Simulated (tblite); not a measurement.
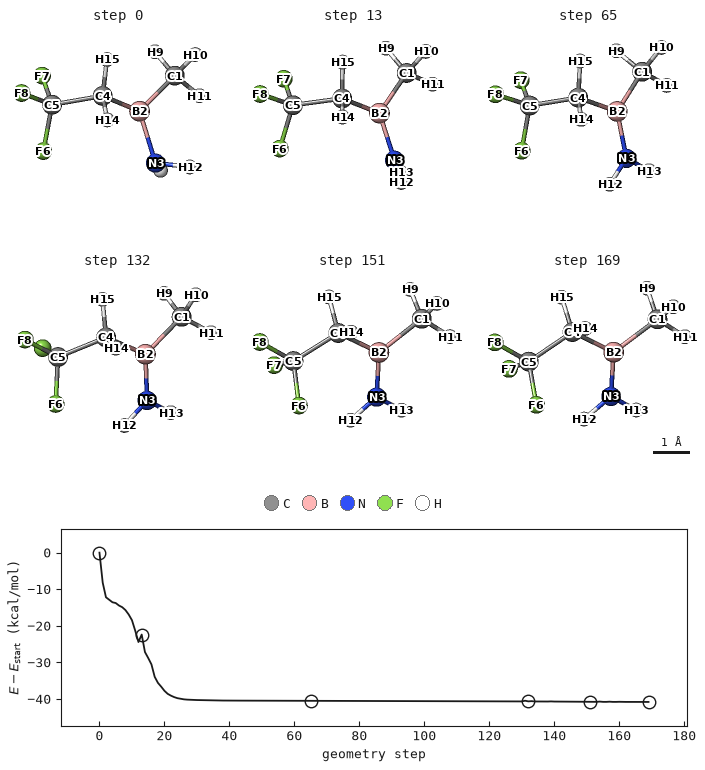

Frames of a relaxation of C₃H₇BF₃N, marked on the history of the run. Style: ball-and-stick. Shown at a tilt.

All numbers below come from GFN2-xTB geometry optimisation, gas phase in tblite 0.8.0. 

### Describe the path.

After 169 geometry steps the energy has fallen by 40.8 kcal/mol. H12 moves most after the best rigid fit: 2.33 Å. By element the largest moves are H 2.33 Å, F 1.38 Å, N 0.80 Å, C 0.48 Å, B 0.20 Å. Some distances before and after: B2–N3 1.547 → 1.376 Å, C5–F8 1.409 → 1.348 Å, N3–H12 1.065 → 1.007 Å, C4–H14 1.128 → 1.092 Å. Among the angles between lasting bonds that change: B2–N3–H13 105.0° → 122.7°, B2–N3–H12 110.6° → 125.1°, H12–N3–H13 103.7° → 112.1°. Among other motions, groups turn about B2–C4 by about 70°. The run took 0.76 s on 1 thread of Arm Neoverse V2, with other jobs on the host. From step 0 to 13: H12 moves most (0.83 Å), energy −22.4 kcal/mol. From step 13 to 65: H12 moves most (0.77 Å), energy −18.1 kcal/mol. From step 65 to 132: F atoms move most (0.74 Å), energy −0.17 kcal/mol. From step 132 to 151: F7 moves most (0.53 Å), energy −0.10 kcal/mol. From step 151 to 169: H atoms move most (0.12 Å), energy −0.06 kcal/mol.

| step | E − E(0), kcal/mol |
| --- | --- |
| 0 | 0.00 |
| 1 | -8.21 |
| 2 | -12.19 |
| 3 | -12.89 |
| 4 | -13.56 |
| 5 | -13.77 |
| 6 | -14.45 |
| 7 | -14.90 |
| 8 | -15.70 |
| 9 | -16.90 |
| 10 | -18.45 |
| 18 | -35.58 |
| 27 | -40.16 |
| 35 | -40.38 |
| 43 | -40.43 |
| 52 | -40.44 |
| 60 | -40.46 |
| 69 | -40.48 |
| 77 | -40.52 |
| 85 | -40.54 |
| 94 | -40.59 |
| 102 | -40.60 |
| 110 | -40.61 |
| 119 | -40.63 |
| 127 | -40.64 |
| 136 | -40.67 |
| 144 | -40.71 |
| 152 | -40.76 |
| 161 | -40.78 |
| 169 | -40.79 |
